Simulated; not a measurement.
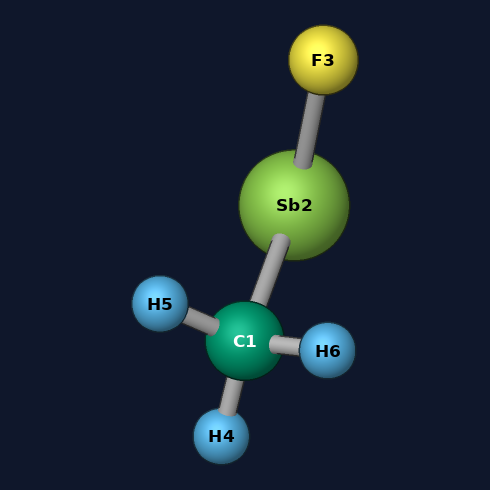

The questions are on Mulliken charges. State: neutral, doublet. The computed structure is the end point of a PBE-D4/def2-SVP optimisation. No frequency run is at hand to confirm it as a minimum. Method: UKS PBE-D4/def2-SVP, core potentials on Sb.

Question: Which atom carries the highest charge (most positive or least negative)?

Answer: Sb2 (0.49 e).

Question: And the lowest?

Answer: F3 (−0.39 e).

List the Mulliken charges.

| atom | value (e) |
| --- | --- |
| C1 | −0.33 |
| Sb2 | 0.49 |
| F3 | −0.39 |
| H4 | 0.06 |
| H5 | 0.08 |
| H6 | 0.08 |

Mulliken values depend strongly on the basis set and can even reverse the polarity of a bond.

Run time: the run behind this (6 atoms in its input) needed 14 s (wall time) on 2 threads (processor not recorded). The program was a development build.
